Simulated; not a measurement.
# Ba on Os(0001): the work function

The potential energy of an electron, averaged over planes parallel to the surface, for a clean slab of Os(0001) and one with Ba on its upper face (RPBE). Zero is each slab's Fermi level.

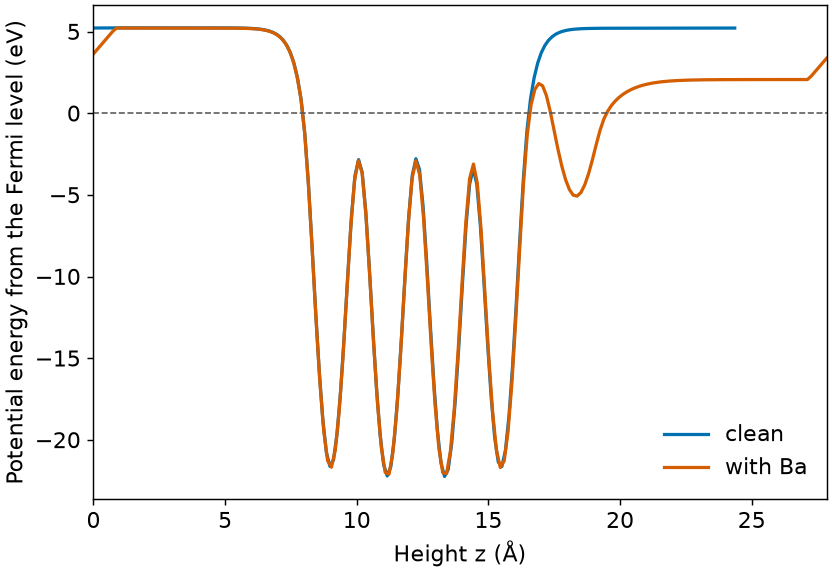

There is one Ba atom to 26.0 Å² of surface. Ba lowers the work function of the covered face from 5.21 to 2.07 eV; the bare lower face of the same slab stays at 5.22 eV. A drop means that the layer carries a dipole with its positive end outwards, of 0.45 e Å for each adsorbate. The slopes at the cell's edges are the counter-step of the dipole correction.

Unless a measurement is named, the values are calculated.

What the underlying runs cost (RPBE, cutoff 420 eV), all on 4 threads of Intel Xeon 6975P-C (Granite Rapids), shared host:

| run | formula | atoms | k-mesh | wall time |
| --- | --- | --- | --- | --- |
| relaxation of atoms | Os | 4 | 13×13×1 | 10 s |
| relaxation of atoms and DOS | BaOs16 | 17 | 7×7×1 | 9.8 min |
